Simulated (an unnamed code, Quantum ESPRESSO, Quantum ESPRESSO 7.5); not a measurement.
## Pb(100), 5 layers, one monolayer of Si on bridge sites: vacuum level and surface dipole

Aim: the work function of each face of Pb(100), 5 layers, one monolayer of Si on bridge sites, and how it moves with functional, pseudopotentials and boundary condition.

Main program and level: Quantum ESPRESSO 7.5; plane-wave DFT, PBE, GBRV ultrasoft pseudopotentials (geometry and cross-check by the unnamed code with PAW datasets; geometry under PBE).

### Step 1. Starting point

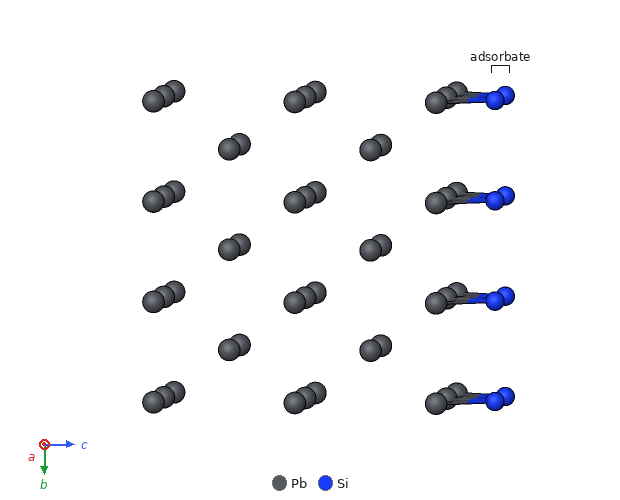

Start, viewed from the side, with the c axis across the page; lead dark grey, silicon blue. 2×3×1 cells are drawn. Some periodic images of atoms are drawn too.

The cell holds 6 atoms: 5 Pb and 1 Si. Cell: a = 3.500 Å, b = 3.500 Å, c = 28.900 Å, α = 90.0°, β = 90.0°, γ = 90.0°. It derives from Pb. Vacuum lies along c.

### Step 2. Geometry from the unnamed code

A relaxation in the unnamed code fixes the structure of this slab for the runs on it.

Contents of input.yaml:

```yaml
crystal:
  lattice:
    - [3.5001785669, 0.0, 0.0]
    - [0.0, 3.5001785669, 0.0]
    - [0.0, 0.0, 28.9]
  atoms:
    - { symbol: Pb, position: [0.0, 0.0, 0.2871972318] }
    - { symbol: Pb, position: [0.5, 0.5, 0.3728373702] }
    - { symbol: Pb, position: [0.0, 0.0, 0.4584775087] }
    - { symbol: Pb, position: [0.5, 0.5, 0.5441176471] }
    - { symbol: Pb, position: [0.0, 0.0, 0.6297577855] }
    - { symbol: Si, position: [0.5, 0.0, 0.6948803958] }
kpoints:
  mp_grid: { grid: [8, 8, 1] }
hamiltonian:
  xc: pbe
scf:
  occupations: { method: fermi_dirac, width: 0.1 }
  convergence: { dr2_threshold: 1.0e-08 }
efield:
  axis: 3
  dipole_correction: true
  ramp_position: 0.97
  ramp_width: 0.04
relax:
  f_tol: 0.01
  constraints: [{ sites: [0, 1, 2] }]
output:
  write_potential: true
  write_density: true
  volumetric_format: npy
```

The run is started by

```console
$ dft run input.yaml --threads 4 --pin off --max-ram 8192MiB --backend cpu --events-out ev --progress --plain --runs-dir out
```

Numbers of over 12 decimals in the logs are rounded to 6 here.

Log:

```text
Engine: dft, aarch64-unknown-linux-gnu
Pseudopotentials: kind: paw
Pseudopotential: Pb, paw, valence charge 14, recommended cutoff 420 eV (normal), Pb.paw
Pseudopotential: Si, paw, valence charge 4, recommended cutoff 420 eV (normal), Si.paw
Functional definition: PBE
  parameter kappa = 0.804
  parameter beta = 0.066725
  exchange = pbe_x(kappa = kappa, mu = beta*pi^2/3)
  correlation = pbe_c(beta = beta)
Crystal: 6 atoms, lattice volume = 354.061 Å³
Basis set: ecut = 420 eV, 6909 PW (Γ), exchange–correlation on 48×48×400 points (8 copies of the dense FFT grid, shifted against one another)
Bands: 45, of which v1, the nominal top of the filled ones, is band 37 counted from 1 (36 counted from 0)
Symmetry: 4 space group operations
Space group: Pmm2 (ITA 25), of the structure as read, at distance tolerance 7.1e-5 Å
k-points: 25 of 64
Non-local potential: Pb, projectors of the file, l = 0: 2, l = 1: 2, l = 2: 2, l = 3: 2
Non-local potential: Si, projectors of the file, l = 0: 2, l = 1: 2, l = 2: 2
PAW form: soft (Blöchl's): semilocal exchange-correlation on the pseudo side does not see the compensation charge
PAW one-centre angular grid: Pb, 590 points (default); XC on 64 Gauss nodes
PAW one-centre angular grid: Si, 110 points (default); XC on 64 Gauss nodes
Initial density: superposition of atomic densities (neutral atoms: chi_scale 0, normalization atom), corrected by the library's trained network
Initial wavefunctions: pseudopotential atomic-orbital guess
Functional: x = pbe(κ = 0.804, μ = 0.219515), c = pbe(β = 0.066725)
SCF iter   1: F=—  HF=-60165.231798 eV  |F-HF|=—  |Δ(HF+E_count)|=         —  Δρ=1.17e-3  dr2=4.85e-2  ethr=1.77e-3  p=-0.096 e·Å  D=-4.90e-2 V/Å  ΔV_dip=1.42 eV  dr2_dipole=1.53e-3  V_vac-E_F(+/−)=5.08/3.66 eV  ⟨swp⟩=10.5  Hψ=5399  notcnv=0
efield: sawtooth ramp at fractional position 0.9700 (set: `efield.ramp_position`, or a place that a band, a saddle search or an elastic batch's reference lends), width 0.0400; the density the first Hamiltonian is built on has a dipole p = -0.096 e·Å; the dipole correction subtracts the counter field D = -4.90e-2 V/Å, which shifts the + side's vacuum level by +1.42 eV against the − side's; the planar-averaged density in the ramp window peaks in size at 7.0e-6 e/Å³
preconditioner: auto → LDOS  [metal: Δε(μ)=0.004 eV  Ē_g=15.272 eV  σ=0.100 eV  W_gap=0.01  n_scr=62 (ndim 8)  ℏωp=17.0 eV  f_vac=0.466  D(μ)=4.13/eV (n_scr^D=12)  β→1.0]
SCF iter   2: F=—  HF=-60165.230725 eV  |F-HF|=—  |Δ(HF+E_count)|=   1.07e-3  Δρ=5.05e-4  dr2=3.38e-3  ethr=6.55e-5  p=-0.089 e·Å  D=-4.56e-2 V/Å  ΔV_dip=1.32 eV  dr2_dipole=8.99e-4  V_vac-E_F(+/−)=4.99/3.68 eV  ⟨swp⟩=3.0  Hψ=2248  notcnv=0  defer=6
SCF iter   3: F=—  HF=-60165.230840 eV  |F-HF|=—  |Δ(HF+E_count)|=   1.15e-4  Δρ=4.06e-4  dr2=1.04e-3  ethr=4.57e-6  p=-0.089 e·Å  D=-4.54e-2 V/Å  ΔV_dip=1.31 eV  dr2_dipole=2.73e-6  V_vac-E_F(+/−)=4.97/3.66 eV  ⟨swp⟩=2.0  Hψ=2095  notcnv=0  defer=6
SCF iter   4: F=—  HF=-60165.230578 eV  |F-HF|=—  |Δ(HF+E_count)|=   2.62e-4  Δρ=6.22e-5  dr2=3.80e-5  ethr=1.40e-6  p=-0.089 e·Å  D=-4.54e-2 V/Å  ΔV_dip=1.31 eV  dr2_dipole=1.27e-5  V_vac-E_F(+/−)=4.97/3.66 eV  ⟨swp⟩=2.0  Hψ=2048  notcnv=0  defer=6
SCF iter   5: F=—  HF=-60165.230575 eV  |F-HF|=—  |Δ(HF+E_count)|=   2.66e-6  Δρ=1.72e-5  dr2=1.32e-6  ethr=5.14e-8  p=-0.089 e·Å  D=-4.55e-2 V/Å  ΔV_dip=1.32 eV  dr2_dipole=1.74e-8  V_vac-E_F(+/−)=4.97/3.66 eV  ⟨swp⟩=2.2  Hψ=2017  notcnv=0  defer=6
SCF iter   6: F=—  HF=-60165.230541 eV  |F-HF|=—  |Δ(HF+E_count)|=   3.40e-5  Δρ=5.35e-6  dr2=1.28e-7  ethr=1.79e-9  p=-0.089 e·Å  D=-4.56e-2 V/Å  ΔV_dip=1.32 eV  dr2_dipole=4.86e-10  V_vac-E_F(+/−)=4.97/3.65 eV  ⟨swp⟩=2.0  Hψ=2060  notcnv=0  defer=6
SCF iter   7: F=—  HF=-60165.230541 eV  |F-HF|=—  |Δ(HF+E_count)|=   1.87e-7  Δρ=1.25e-6  dr2=1.82e-8  ethr=1.73e-10  p=-0.089 e·Å  D=-4.56e-2 V/Å  ΔV_dip=1.32 eV  dr2_dipole=2.14e-9  V_vac-E_F(+/−)=4.97/3.65 eV  ⟨swp⟩=2.0  Hψ=1448  notcnv=0  defer=6
SCF iter   8: F=-60165.230541 eV  HF=-60165.230541 eV  |F-HF|=1.10e-9  |Δ(HF+E_count)|=   3.11e-9  Δρ=4.37e-7  dr2=2.10e-9  ethr=1.35e-11  p=-0.089 e·Å  D=-4.56e-2 V/Å  ΔV_dip=1.32 eV  dr2_dipole=4.44e-10  V_vac-E_F(+/−)=4.97/3.65 eV  ⟨swp⟩=9.6  Hψ=7996  notcnv=0
SCF 1 converged in 8 iterations: F = -60165.230541 eV  dr2 = 2.10e-9
  greatest PAW one-centre occupation: 0.979 electrons in one spin orbital (limit 2), on the Pb atom at site 3 (counted from 0), in its partial waves of l = 2
relax step   1: F+E_penalty+E_count = -60165.23054103 eV  Δ(F+E_penalty+E_count) = +0.000e0 eV  max|allowed force component| = 2.010e0 eV/Å  Δτ_max = 0.0000 Å  (8 SCF iters, accepted)
Initial density: handed on by an earlier stage of this run
Initial wavefunctions: those handed on with the density
iter 1 solved again at ethr=6.42e-4 eV; its pass at ethr=3.10e-3 eV (dr2=4.75e-1 eV) is discarded
SCF iter   1: F=—  HF=-60165.560713 eV  |F-HF|=—  |Δ(HF+E_count)|=         —  Δρ=2.70e-3  dr2=4.68e-1  ethr=6.42e-4  p=-0.089 e·Å  D=-4.56e-2 V/Å  ΔV_dip=1.32 eV  dr2_dipole=2.91e-1  V_vac-E_F(+/−)=4.93/3.61 eV  ⟨swp⟩=1.2  Hψ=4515  notcnv=0  defer=3
efield: sawtooth ramp at fractional position 0.9700 (set: `efield.ramp_position`, or a place that a band, a saddle search or an elastic batch's reference lends), width 0.0400; the density the first Hamiltonian is built on has a dipole p = -0.089 e·Å; the dipole correction subtracts the counter field D = -4.56e-2 V/Å, which shifts the + side's vacuum level by +1.32 eV against the − side's; the planar-averaged density in the ramp window peaks in size at 2.6e-7 e/Å³
preconditioner: auto → LDOS  [metal: Δε(μ)=0.052 eV  Ē_g=15.221 eV  σ=0.100 eV  W_gap=0.13  n_scr=62 (ndim 8)  ℏωp=17.0 eV  f_vac=0.460  D(μ)=4.14/eV (n_scr^D=12)  β→1.0]
SCF iter   2: F=—  HF=-60165.546949 eV  |F-HF|=—  |Δ(HF+E_count)|=   1.38e-2  Δρ=9.37e-4  dr2=4.10e-3  ethr=6.32e-4  p=-0.080 e·Å  D=-4.07e-2 V/Å  ΔV_dip=1.18 eV  dr2_dipole=1.26e-4  V_vac-E_F(+/−)=4.86/3.68 eV  ⟨swp⟩=1.6  Hψ=1156  notcnv=0  defer=3
SCF iter   3: F=—  HF=-60165.547161 eV  |F-HF|=—  |Δ(HF+E_count)|=   2.12e-4  Δρ=6.07e-4  dr2=2.25e-3  ethr=5.54e-6  p=-0.079 e·Å  D=-4.02e-2 V/Å  ΔV_dip=1.16 eV  dr2_dipole=8.28e-5  V_vac-E_F(+/−)=4.86/3.70 eV  ⟨swp⟩=2.4  Hψ=2139  notcnv=0  defer=3
SCF iter   4: F=—  HF=-60165.546580 eV  |F-HF|=—  |Δ(HF+E_count)|=   5.81e-4  Δρ=1.15e-4  dr2=7.77e-5  ethr=3.04e-6  p=-0.079 e·Å  D=-4.04e-2 V/Å  ΔV_dip=1.17 eV  dr2_dipole=2.67e-6  V_vac-E_F(+/−)=4.87/3.70 eV  ⟨swp⟩=2.1  Hψ=1805  notcnv=0  defer=3
[...]
SCF iter   4: F=—  HF=-60165.584888 eV  |F-HF|=—  |Δ(HF+E_count)|=   9.54e-6  Δρ=1.65e-4  dr2=1.79e-4  ethr=9.84e-7  p=-0.078 e·Å  D=-3.98e-2 V/Å  ΔV_dip=1.15 eV  dr2_dipole=6.70e-6  V_vac-E_F(+/−)=4.86/3.71 eV  ⟨swp⟩=2.0  Hψ=1708  notcnv=0  defer=4
SCF iter   5: F=—  HF=-60165.584847 eV  |F-HF|=—  |Δ(HF+E_count)|=   4.06e-5  Δρ=1.41e-5  dr2=2.98e-6  ethr=2.42e-7  p=-0.078 e·Å  D=-3.97e-2 V/Å  ΔV_dip=1.15 eV  dr2_dipole=7.53e-7  V_vac-E_F(+/−)=4.85/3.71 eV  ⟨swp⟩=2.1  Hψ=1654  notcnv=0  defer=4
SCF iter   6: F=—  HF=-60165.584800 eV  |F-HF|=—  |Δ(HF+E_count)|=   4.70e-5  Δρ=5.73e-6  dr2=5.82e-7  ethr=4.03e-9  p=-0.078 e·Å  D=-3.97e-2 V/Å  ΔV_dip=1.15 eV  dr2_dipole=3.78e-7  V_vac-E_F(+/−)=4.85/3.71 eV  ⟨swp⟩=2.2  Hψ=1592  notcnv=0  defer=4
SCF iter   7: F=—  HF=-60165.584800 eV  |F-HF|=—  |Δ(HF+E_count)|=   1.55e-7  Δρ=1.86e-6  dr2=2.12e-8  ethr=7.86e-10  p=-0.078 e·Å  D=-3.97e-2 V/Å  ΔV_dip=1.15 eV  dr2_dipole=1.58e-9  V_vac-E_F(+/−)=4.85/3.71 eV  ⟨swp⟩=1.8  Hψ=1260  notcnv=0  defer=4
SCF iter   8: F=-60165.584800 eV  HF=-60165.584800 eV  |F-HF|=4.89e-9  |Δ(HF+E_count)|=   2.15e-9  Δρ=5.02e-7  dr2=1.33e-9  ethr=1.35e-11  p=-0.078 e·Å  D=-3.97e-2 V/Å  ΔV_dip=1.15 eV  dr2_dipole=1.13e-10  V_vac-E_F(+/−)=4.85/3.71 eV  ⟨swp⟩=9.9  Hψ=8251  notcnv=0
SCF 3 converged in 8 iterations: F = -60165.584800 eV  dr2 = 1.33e-9
relax step   3: F+E_penalty+E_count = -60165.58480039 eV  Δ(F+E_penalty+E_count) = -3.826e-2 eV  max|allowed force component| = 1.101e-1 eV/Å  Δτ_max = 0.1927 Å  (8 SCF iters, accepted)
[...]
relax step   4: F+E_penalty+E_count = -60165.59638810 eV  Δ(F+E_penalty+E_count) = -1.159e-2 eV  max|allowed force component| = 1.809e-2 eV/Å  Δτ_max = 0.1664 Å  (8 SCF iters, accepted)
SCF iter   1: F=—  HF=-60165.596918 eV  |F-HF|=—  |Δ(HF+E_count)|=         —  Δρ=5.27e-4  dr2=1.78e-3  ethr=2.00e-5  p=-0.077 e·Å  D=-3.95e-2 V/Å  ΔV_dip=1.14 eV  dr2_dipole=5.57e-5  V_vac-E_F(+/−)=4.84/3.70 eV  ⟨swp⟩=4.0  Hψ=2625  notcnv=0  defer=8
efield: sawtooth ramp at fractional position 0.9700 (set: `efield.ramp_position`, or a place that a band, a saddle search or an elastic batch's reference lends), width 0.0400; the density the first Hamiltonian is built on has a dipole p = -0.077 e·Å; the dipole correction subtracts the counter field D = -3.95e-2 V/Å, which shifts the + side's vacuum level by +1.14 eV against the − side's; the planar-averaged density in the ramp window peaks in size at 2.3e-7 e/Å³
preconditioner: auto → LDOS  [metal: Δε(μ)=0.033 eV  Ē_g=15.134 eV  σ=0.100 eV  W_gap=0.08  n_scr=62 (ndim 8)  ℏωp=17.0 eV  f_vac=0.446  D(μ)=4.28/eV (n_scr^D=12)  β→1.0]
SCF iter   2: F=—  HF=-60165.596773 eV  |F-HF|=—  |Δ(HF+E_count)|=   1.46e-4  Δρ=1.74e-4  dr2=9.91e-4  ethr=2.41e-6  p=-0.077 e·Å  D=-3.94e-2 V/Å  ΔV_dip=1.14 eV  dr2_dipole=4.87e-4  V_vac-E_F(+/−)=4.84/3.70 eV  ⟨swp⟩=2.1  Hψ=1743  notcnv=0  defer=7
SCF iter   3: F=—  HF=-60165.596743 eV  |F-HF|=—  |Δ(HF+E_count)|=   3.00e-5  Δρ=6.33e-5  dr2=5.01e-5  ethr=1.34e-6  p=-0.077 e·Å  D=-3.95e-2 V/Å  ΔV_dip=1.14 eV  dr2_dipole=1.74e-5  V_vac-E_F(+/−)=4.85/3.70 eV  ⟨swp⟩=2.0  Hψ=1327  notcnv=0  defer=7
SCF iter   4: F=—  HF=-60165.596746 eV  |F-HF|=—  |Δ(HF+E_count)|=   2.94e-6  Δρ=4.07e-5  dr2=8.78e-6  ethr=6.77e-8  p=-0.077 e·Å  D=-3.96e-2 V/Å  ΔV_dip=1.14 eV  dr2_dipole=9.07e-8  V_vac-E_F(+/−)=4.85/3.70 eV  ⟨swp⟩=2.0  Hψ=1711  notcnv=0  defer=7
SCF iter   5: F=—  HF=-60165.596702 eV  |F-HF|=—  |Δ(HF+E_count)|=   4.34e-5  Δρ=3.69e-6  dr2=1.77e-7  ethr=1.19e-8  p=-0.077 e·Å  D=-3.96e-2 V/Å  ΔV_dip=1.14 eV  dr2_dipole=4.51e-8  V_vac-E_F(+/−)=4.85/3.70 eV  ⟨swp⟩=2.1  Hψ=1700  notcnv=0  defer=7
SCF iter   6: F=—  HF=-60165.596702 eV  |F-HF|=—  |Δ(HF+E_count)|=   4.89e-8  Δρ=1.68e-6  dr2=2.52e-8  ethr=2.39e-10  p=-0.077 e·Å  D=-3.96e-2 V/Å  ΔV_dip=1.14 eV  dr2_dipole=1.04e-8  V_vac-E_F(+/−)=4.85/3.70 eV  ⟨swp⟩=2.3  Hψ=1521  notcnv=0  defer=7
SCF iter   7: F=-60165.596702 eV  HF=-60165.596702 eV  |F-HF|=1.21e-9  |Δ(HF+E_count)|=   2.34e-8  Δρ=5.93e-7  dr2=2.13e-9  ethr=1.35e-11  p=-0.077 e·Å  D=-3.96e-2 V/Å  ΔV_dip=1.14 eV  dr2_dipole=6.05e-11  V_vac-E_F(+/−)=4.85/3.70 eV  ⟨swp⟩=9.3  Hψ=7811  notcnv=0
SCF 5 converged in 7 iterations: F = -60165.596702 eV  dr2 = 2.13e-9
relax step   5: F+E_penalty+E_count = -60165.59670236 eV  Δ(F+E_penalty+E_count) = -3.143e-4 eV  max|allowed force component| = 7.290e-3 eV/Å  Δτ_max = 0.0387 Å  (7 SCF iters, accepted)
NSCF: frozen V_eff on 25 k-points
the band table was solved once a step of the walk had ended and its energy, with any forces and stress, was formed, with the checks that follow a solve (5245 applications of the Hamiltonian). They found nothing against the state; the energy, forces and stress were not computed again (output.eigenvalues in the input reference)
WARN: The output density's exchange-correlation potential varies sharply where the density is thin. Do not read a vacuum level from v_tot or v_xc, or from such a field of the output density. On a cell that repeats whose density bears no net charge and no dipole along the vacuum's axis use v_es (v_loc + v_h of the components); under efield.dipole_correction with no amplitude use v_es + v_field, which holds any externa [...]
SCF converged after 7 iterations
Free energy (F): -60165.596702 eV
Harris-Foulkes:  -60165.596702 eV  (|F-HF|=1.21e-9)
Internal energy: -60165.457094 eV  (E = F + TS)
E sigma→0 (E₀):  -60165.526898 eV
Entropy (-TS):   -0.139608 eV (-23.268 meV/atom)
Fermi energy:    2.874396 eV
Dipole field:    D = -0.039598 V/Å  (p = -0.077480 e·Å, saw-weighted, corrected)
Work function:   Φ+ = 4.8476 eV   Φ− = 3.7032 eV
Levels:          The Fermi level and band energies are counted from a zero that moves with the ramp; work functions are not
--- Per-component energies (eV) ---
  E_band       = -751.003431
  E_kinetic    = 1477.489296
  E_local      = -61088.044405  (includes V_loc(G=0)·N_el)
  E_nonlocal   = 1773.836288
  E_hartree    = 29733.425508
  E_xc         = -1154.859407
  E_vxc        = -703.412469  (∫ρ·V_xc dr)
  E_paw        = -52540.256043  (= ΣΔE_a)
  E_vpaw       = -1676.427881  (= ΣTr[D̂ρ^β])
  E_aug_tail   = 0.000252  (compensation charges beyond the density's cutoff)
  E_efield     = 0.001534  (sawtooth field / dipole correction)
  E_vefield    = -1.296803  (∫n·V_field dr)
  E_ewald      = 21632.949883
  E_smearing   = -0.139608  (= −TS)
  E_closure    = 0.000000  (closes the sum)
  Σ components = -60165.596702   (vs F -60165.596702, Δ=0.00e0)
--- Forces (eV/Å), atoms counted from 1 ---
  atom   1  Pb     0.00000000     0.00000000     0.10115263
  atom   2  Pb     0.00000000     0.00000000    -0.33586404
  atom   3  Pb     0.00000000     0.00000000     0.24053316
  atom   4  Pb     0.00000000     0.00000000    -0.00284525
  atom   5  Pb     0.00000000     0.00000000    -0.00729001
  atom   6  Si     0.00000000     0.00000000     0.00430586
  max |Σ_I F_I| component: 7.65e-6 eV/Å
--- Band table (eV; the first three rows and the last of 25) ---
  k-point 0: bands = [... 33 lower, 3.2100, 4.7798, 5.0847, 5.0932, 5.3513, 5.4034, 6.2738, 6.2786, ... 4 higher]
  k-point 1: bands = [... 33 lower, 2.8474, 3.6652, 4.1655, 4.3539, 4.9154, 5.2308, 5.5686, 5.9189, ... 4 higher]
  k-point 2: bands = [... 33 lower, 1.5165, 1.7466, 2.6515, 3.0356, 4.0543, 4.6668, 5.2574, 5.3187, ... 4 higher]
  k-point 24: bands = [... 33 lower, 0.6546, 0.7306, 1.6317, 1.6656, 1.6931, 2.0974, 2.7015, 2.9324, ... 4 higher]
--- Relaxed structure (5 steps of the walk, 5 accepted, 0 SCFs on fresh bases) ---
  F+E_penalty+E_count = -60165.59670236 eV   max|allowed force component| = 7.290e-3 eV/Å
  atoms:
    - { symbol: Pb, position: [0.0, 0.0, 0.287197] }
    - { symbol: Pb, position: [0.5, 0.5, 0.3728373702] }
    - { symbol: Pb, position: [0.0, 0.0, 0.458478] }
    - { symbol: Pb, position: [0.5, 0.5, 0.548938] }
    - { symbol: Pb, position: [0.0, 0.0, 0.637034] }
    - { symbol: Si, position: [0.5, 0.0, 0.715338] }
```

Elapsed: 44 s, on 4 threads of Arm Neoverse V2, shared host; peak memory 0.77 GiB; 2.8 min of CPU time.

Step by step:

```csv
step,energy less that of the first step (eV),largest force component (eV/Å)
1,0.0000,2.0101
2,-0.3160,0.3695
3,-0.3543,0.1101
4,-0.3658,0.0181
5,-0.3662,0.0073
```

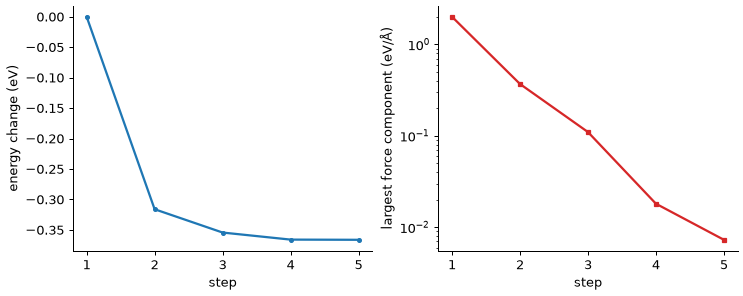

Energy and largest force along the relaxation.

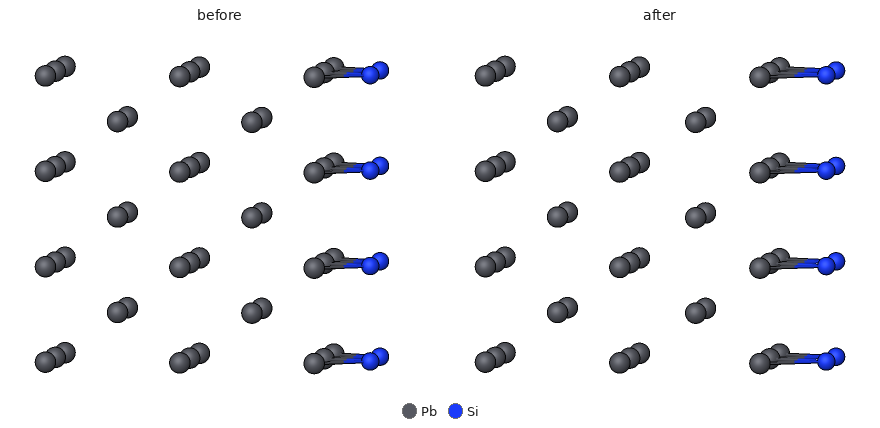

Before and after, at one scale.

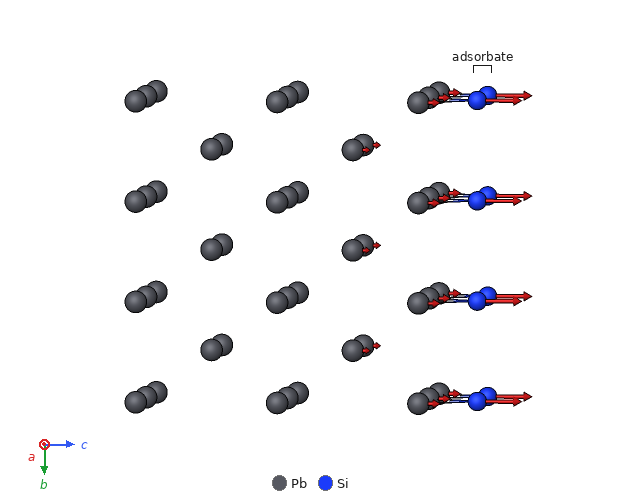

Displacements in the relaxation, exaggerated; the longest in the cell stands for 0.59 Å. 2×3×1 cells are drawn. Some periodic images of atoms are drawn too.

The atoms that moved most (Å):

```csv
atom,dx,dy,dz,length
Si6,0.000,0.000,0.591,0.591
Pb5,0.000,0.000,0.210,0.210
Pb4,0.000,0.000,0.139,0.139
```

Final coordinates:

```xyz
6
Lattice="3.5002 0.0000 0.0000 0.0000 3.5002 0.0000 0.0000 0.0000 28.9000" Properties=species:S:1:pos:R:3
Pb    0.0000    0.0000    8.3000
Pb    1.7501    1.7501   10.7750
Pb    0.0000    0.0000   13.2500
Pb    1.7501    1.7501   15.8643
Pb    0.0000    0.0000   18.4103
Si    1.7501    0.0000   20.6733
```

The relaxation lowers the energy by 61 meV an atom. Held were the atoms numbered 1, 2 and 3; the forces quoted are those on the free ones.

This step gave:

| Quantity | Value |
| --- | --- |
| free energy | -60165.5967 eV |
| energy at zero smearing | -60165.5269 eV |
| smearing term TS | 0.1396 eV |
| Fermi energy | 2.874 eV |
| symmetry operations | 4 |
| work function of the upper face | 4.848 eV |
| work function of the lower face | 3.703 eV |
| dipole along the normal | -0.07748 e·Å |

(Part 1 of 6 ends here.)

[Logs are printed without paths, hosts, clocks, repeated set-up lines and the standing remarks that a program may print on its own settings, such as how far it seeks lower states.]

[Hosts, paths, dates, database ids (printed as entryN), source tags and the programs' standing remarks are cut or masked in the printed files.]

[Maps of the electrostatic potential energy from the unnamed code leave out the sawtooth potential of an applied field or a dipole correction, so their vacuum need not be flat; planar profiles and work functions include it.]
